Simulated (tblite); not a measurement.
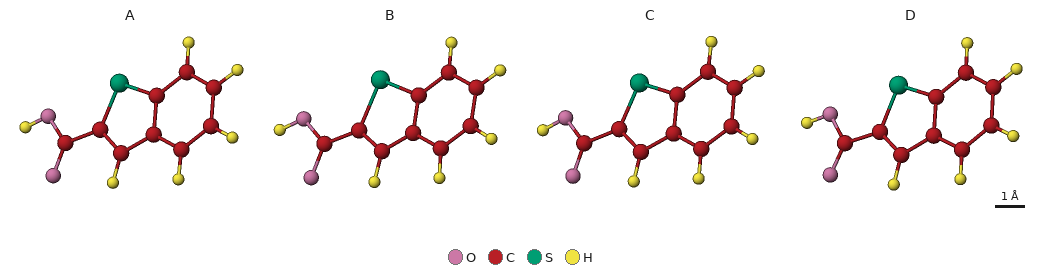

4 geometries from one relaxation of C9H6O2S, in shuffled order. Style: ball-and-stick. Shown at a tilt.

The calculation used GFN2-xTB geometry optimisation, gas phase in tblite. 

> Put them in the order of the run, from the start to the converged end.

B, C, A, D. They are steps 0, 6, 17, 36, at +0.896 eV, +0.101 eV, +0.025 eV relative to the last. The largest move after the best rigid fit is that of an H atom, 0.36 Å. Largest moves by element: H 0.36 Å, O 0.29 Å, S 0.20 Å, C 0.14 Å. Some distances before and after: C–S 1.902 → 1.743 Å, C–S 1.836 → 1.737 Å, C–C 1.352 → 1.418 Å, C–O 1.260 → 1.206 Å. Among the angles between lasting bonds that change: O–C–C 120.1° → 112.6°, C–O–H 116.4° → 110.0°, C–C–C 115.0° → 121.0°. The energy falls by 0.896 eV in 36 geometry steps. Cost: 0.28 s on 1 thread of Arm Neoverse V2, on a shared host.
